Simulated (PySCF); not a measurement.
**What a change does: NMR shielding calculation on C5H2F2**

System: C5H2F2.
Method of run 1: GIAO PBE0/6-31G* NMR shielding, non-relativistic, gas phase (PySCF 2.14.0).

The geometry comes from this level: PBE0-D3(BJ)/def2-SVP. Text and figures count atoms from 1; the logs count them from 0 in places.

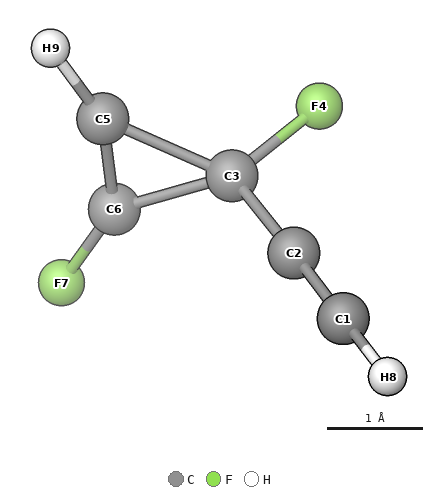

The input geometry (ball-and-stick view, seen at a tilt; atoms are numbered from 1 in the order of the input).

## Input file, run 1
```
{"job": {"kind": "nmr", "xc": "PBE0", "basis": "6-31G*", "pop": true}, "charge": 0, "multiplicity": 1}
C      2.179120     0.796702    -0.128272
C      1.113425     0.234691    -0.239691
C     -0.174367    -0.424699    -0.347662
F     -0.150053    -1.363813    -1.346791
C     -1.476287     0.288730    -0.086845
C     -1.093526    -0.616864     0.760823
F     -1.322398    -1.275248     1.855674
H      3.126764     1.294665    -0.034218
H     -2.150875     1.050176    -0.467613
```

The first line tells a small driver script what to run in PySCF; the rest is the geometry in Å.

Command:
```bash
OMP_NUM_THREADS=1 python <driver script> task.json out
```

Hardware: 1 CPU thread, shared host.

## Output (run 1)
```
coarse grid: 8848 points
cycle   1  E = -390.7454313027  dE =  1.366e+00  |g| = 6.809e-01  |ddm| = 3.456e+00
cycle   2  E = -390.6720813266  dE =  7.335e-02  |g| = 9.607e-01  |ddm| = 1.639e+00
cycle   3  E = -390.8286488777  dE = -1.566e-01  |g| = 1.389e-01  |ddm| = 1.048e+00
cycle   4  E = -390.8320089277  dE = -3.360e-03  |g| = 7.770e-02  |ddm| = 1.815e-01
cycle   5  E = -390.8334438648  dE = -1.435e-03  |g| = 1.818e-02  |ddm| = 7.161e-02
cycle   6  E = -390.8335234199  dE = -7.956e-05  |g| = 3.814e-03  |ddm| = 2.104e-02
cycle   7  E = -390.8335263208  dE = -2.901e-06  |g| = 1.620e-03  |ddm| = 4.832e-03
final grid: 89992 points
cycle   8  E = -390.8041919065  dE = -2.110e-05  |g| = 6.840e-03  |ddm| = 1.959e-02
cycle   9  E = -390.8041824075  dE =  9.499e-06  |g| = 1.023e-02  |ddm| = 1.628e-02
cycle  10  E = -390.8042014951  dE = -1.909e-05  |g| = 1.040e-03  |ddm| = 9.685e-03
cycle  11  E = -390.8042016929  dE = -1.978e-07  |g| = 5.422e-04  |ddm| = 1.211e-03
cycle  12  E = -390.8042017664  dE = -7.349e-08  |g| = 9.441e-05  |ddm| = 5.278e-04
cycle  13  E = -390.8042017683  dE = -1.858e-09  |g| = 3.828e-05  |ddm| = 1.021e-04
cycle  14  E = -390.8042017686  dE = -3.216e-10  |g| = 1.048e-05  |ddm| = 4.363e-05
converged SCF energy = -390.8042017686

GIAO shielding tensors (ppm)
atom      isotropic    diamagn.    paramagn.     s11        s22        s33       span
  0 C      124.954     281.415    -156.461     63.552     70.844    240.466    176.914
  1 C      123.372     250.599    -127.227     35.025     38.933    296.159    261.135
  2 C      129.629     245.023    -115.394     84.610    105.038    199.239    114.629
  3 F      331.547     468.129    -136.582    249.352    327.548    417.743    168.391
  4 C      109.112     263.393    -154.280     35.943    109.877    181.517    145.573
  5 C       56.124     256.310    -200.186    -39.615     94.541    113.445    153.060
  6 F      321.495     470.130    -148.634    186.001    282.719    495.765    309.763
  7 H       29.822      30.694      -0.872     25.552     25.911     38.002     12.451
  8 H       26.418      28.623      -2.204     24.393     25.432     29.429      5.036
```

Run 2 used a changed input.

## The two runs side by side

| quantity | run 1 | run 2 |
| --- | --- | --- |
| outcome | converged | converged |
| total energy (hartree) | −390.804202 | −390.977931 |
| HOMO (eV) | −7.58 | −7.98 |
| LUMO (eV) | 0.10 | −0.48 |
| dipole moment (D) | 1.91 | 2.10 |
| shielding of C1 (ppm) | 125.0 | 105.5 |
| shielding of C2 (ppm) | 123.4 | 100.7 |
| shielding of C3 (ppm) | 129.6 | 112.1 |
| shielding of F4 (ppm) | 331.5 | 306.4 |
| shielding of C5 (ppm) | 109.1 | 89.7 |
| shielding of C6 (ppm) | 56.1 | 28.7 |
| shielding of F7 (ppm) | 321.5 | 315.0 |
| SCF iterations | 14 | 14 |
| basis functions | 102 | 265 |
| wall time (shared host) | 6.7 s | 25 s |

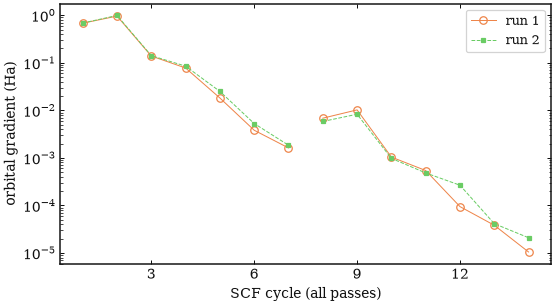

Convergence of the two runs: orbital gradient against the SCF cycle. A break in a curve parts two SCF passes (coarse and final grid). Run 1 takes 14 cycles in all, and run 2 takes 14.

What was changed in the input?

The change (lines with − go, lines with + come):
```diff
-"basis": "6-31G*"
+"basis": "IGLO-III"
```

The total energy of run 2 is 109.0 kcal/mol lower, which measures the change of settings and not a stability. The HOMO goes from −7.58 to −7.98 eV. The LUMO goes from 0.10 to −0.48 eV. The dipole moment goes from 1.91 to 2.10 D. Of all shieldings, the largest change is that of C6, by −27.4 ppm. The number of SCF iterations is the same. The basis functions go from 102 to 265.

## Output (run 2)
```
coarse grid: 8848 points
cycle   1  E = -390.8904831380  dE =  1.364e+00  |g| = 6.855e-01  |ddm| = 2.526e+00
cycle   2  E = -390.8126666106  dE =  7.782e-02  |g| = 9.914e-01  |ddm| = 7.617e-01
cycle   3  E = -390.9674325333  dE = -1.548e-01  |g| = 1.414e-01  |ddm| = 4.592e-01
cycle   4  E = -390.9702304860  dE = -2.798e-03  |g| = 8.498e-02  |ddm| = 1.002e-01
cycle   5  E = -390.9718407920  dE = -1.610e-03  |g| = 2.501e-02  |ddm| = 4.079e-02
cycle   6  E = -390.9719772889  dE = -1.365e-04  |g| = 5.281e-03  |ddm| = 1.504e-02
cycle   7  E = -390.9719827246  dE = -5.436e-06  |g| = 1.846e-03  |ddm| = 3.783e-03
final grid: 89992 points
cycle   8  E = -390.9779250274  dE = -8.239e-05  |g| = 5.842e-03  |ddm| = 6.093e-02
cycle   9  E = -390.9779196211  dE =  5.406e-06  |g| = 8.283e-03  |ddm| = 7.606e-03
cycle  10  E = -390.9779310718  dE = -1.145e-05  |g| = 9.771e-04  |ddm| = 4.276e-03
cycle  11  E = -390.9779312012  dE = -1.294e-07  |g| = 4.823e-04  |ddm| = 6.787e-04
cycle  12  E = -390.9779312405  dE = -3.933e-08  |g| = 2.662e-04  |ddm| = 3.123e-04
cycle  13  E = -390.9779312572  dE = -1.663e-08  |g| = 4.130e-05  |ddm| = 1.323e-04
cycle  14  E = -390.9779312575  dE = -2.906e-10  |g| = 2.091e-05  |ddm| = 2.916e-05
converged SCF energy = -390.9779312575

GIAO shielding tensors (ppm)
atom      isotropic    diamagn.    paramagn.     s11        s22        s33       span
  0 C      105.483     269.766    -164.283     36.533     45.611    234.304    197.770
  1 C      100.666     253.869    -153.203     -0.851      5.243    297.605    298.456
  2 C      112.142     243.750    -131.607     63.803     86.426    186.198    122.395
  3 F      306.368     470.926    -164.558    202.862    311.269    404.973    202.111
  4 C       89.733     261.364    -171.632      7.639     92.023    169.536    161.897
  5 C       28.741     260.278    -231.537    -80.373     71.256     95.342    175.716
  6 F      314.962     471.196    -156.234    175.119    276.682    493.084    317.965
  7 H       29.042      30.732      -1.690     24.492     24.782     37.852     13.359
  8 H       25.588      29.267      -3.679     23.821     24.428     28.515      4.693
```

Hardware used for the timed runs behind this: one thread of Arm Neoverse V1. The machines were shared with other jobs.
